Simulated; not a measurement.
Single-point calculation of BCl₂F

The run: single-point calculation of BCl₂F. Method and program: PBE0/6-311+G**, RKS.

The geometry comes from this level: PBE0-D4/def2-TZVP.

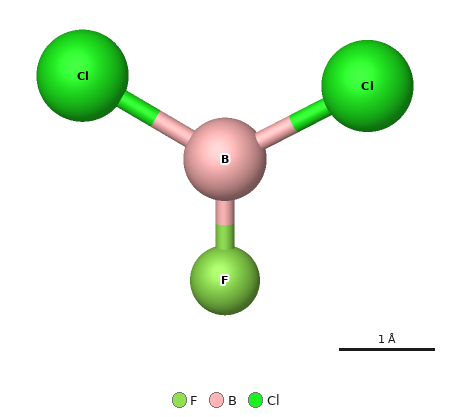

Figure 1. The structure as given in the input (ball-and-stick view, seen at a tilt).

Input:
```yaml
crystal:
  periodic: [false, false, false]
  atoms:
    - {symbol: F, position_ang: [0.114370, -1.165320, -0.781190]}
    - {symbol: B, position_ang: [0.007910, -0.080610, -0.054040]}
    - {symbol: Cl, position_ang: [-1.549540, 0.373780, 0.571420]}
    - {symbol: Cl, position_ang: [1.427260, 0.872140, 0.263810]}
basis:
  gaussian:
    orbitals: 6-311+G_st__st_-spherical.json
output: {orbitals: {seedname: orbitals}}
hamiltonian:
  xc: pbe0
accuracy: high
```

Launched with:
```bash
dft run molecule.yaml --threads 1 --pin off --max-ram 3480MiB --events-out events.jsonl --progress --plain --runs-dir runs
```

The program's output:
```
Functional definition: PBE0
  name "PBE0"
  parameter a = 0.25
  parameter kappa = 0.804
  parameter beta = 0.06672455060314922
  exchange = (1 - a)*pbe_x(kappa = kappa, mu = beta*pi^2/3) + a*exact_x
  correlation = pbe_c(beta = beta)
1763 factors; integrals over basis functions are off by at most 6.1e-9 eV
mean field evaluation 1: about -28430.7160 eV, gradient 2.9e1 eV
mean field evaluation 2: about -28429.4049 eV, gradient 4.4e1 eV
mean field evaluation 4: about -28431.9912 eV, gradient 4.9e-1 eV
mean field evaluation 8: about -28432.1402 eV, gradient 1.7e-1 eV
mean field evaluation 16: about -28432.1402 eV, gradient 6.7e-6 eV
mean field -28432.14024117 eV, -1044.8618818662 hartree, gradient 4.1e-8 eV, S^2 0.000000; 0 other end points of the search recorded, 0 dependent functions left out
reference -28432.14024653 eV, -1044.8618820632 hartree; 24, 24 occupied and 80, 80 virtual orbitals, 1763 factors
Total energy: -28432.14024653 eV, -1044.8618820632 hartree
```

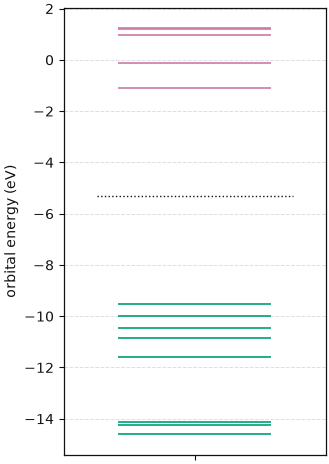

Figure 2. Orbital energies near the frontier; the dotted line parts filled from empty levels, and levels within 0.02 eV of each other stand side by side. Highest filled −9.51 eV, lowest empty −1.11 eV, 8.40 eV apart.

Results in brief:

```tsv
quantity	value
outcome	converged
total energy	−1044.861882 hartree
basis functions	104
SCF solution under orbital rotations	stable
HOMO	−9.51 eV
LUMO	−1.11 eV
hardware	1 thread of Arm Neoverse V2, 24 GiB of memory available, shared host
wall time	6 s
peak memory	0.31 GiB
```
